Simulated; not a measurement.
# W/SiC/TaN, plane by plane

A film of SiC between W and TaN, with empty space beyond the electrodes. The atoms were relaxed with PBE.

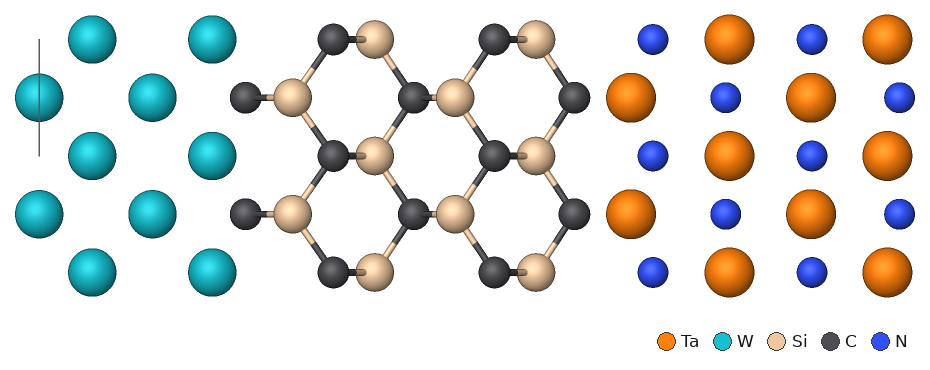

SiC has the zinc-blende structure here. Left to right the picture shows four planes of W, nine planes that each hold Si or C, and four planes of TaN. From its first to its last plane the SiC film measures 8.84 Å. Next to it the electrodes' nearest planes stand 0.90 Å away on the left and 1.82 Å on the right. To share one net in the plane, the materials are stretched (+) or compressed (−) along the interface: W by −1.1 %, SiC by +1.2 % and TaN by +0.3 %.

```
plane         atoms  distance to the next (Å)
    1           1 W                      1.43
    2           1 W                      1.62
    3           1 W                      1.61
    4           1 W                      0.90
    5           1 C                      1.26
    6          1 Si                      1.10
    7           1 C                      1.11
    8          1 Si                      1.05
    9           1 C                      1.11
   10          1 Si                      1.06
   11           1 C                      1.12
   12          1 Si                      1.03
   13           1 C                      1.82
   14  1 N and 1 Ta                      2.30
   15  1 N and 1 Ta                      2.26
   16  1 N and 1 Ta                      2.20
   17  1 N and 1 Ta
```

Cost of the run (relaxation of atoms, PBE, Ta4Si4W4C5N4, 21 atoms, k-mesh 8×8×1, cutoff 420 eV): 2.4 min of wall time on 4 threads of Arm Neoverse V1, shared host.
